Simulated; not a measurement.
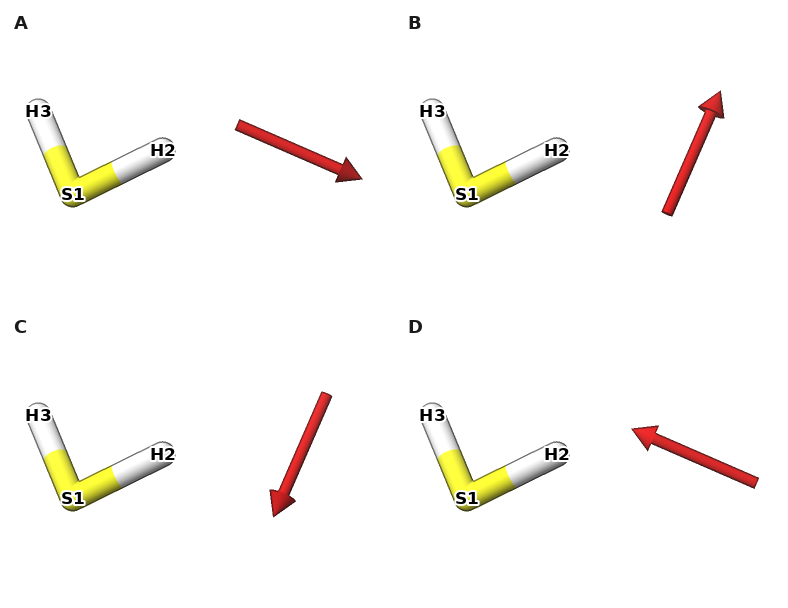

The same molecule four times, each with an arrow. The computed structure is the end point of a PBE0-D4/def2-TZVP optimisation. No frequency run is at hand to confirm it as a minimum. Method: RKS PBE0-D4/def2-TZVP.

Which arrow points along the dipole moment, from the negative to the positive end?

B. The dipole moment is 1.16 D; it points from the side of S1 to the side of H2, H3 (the outermost atoms at the two ends).

Run time: the PBE0-D4/def2-TZVP relaxation behind this (3 atoms in its input) took 0.5 s (wall time) on 4 threads of Intel Xeon Platinum 8581C. The host was shared, and the program was a development build.
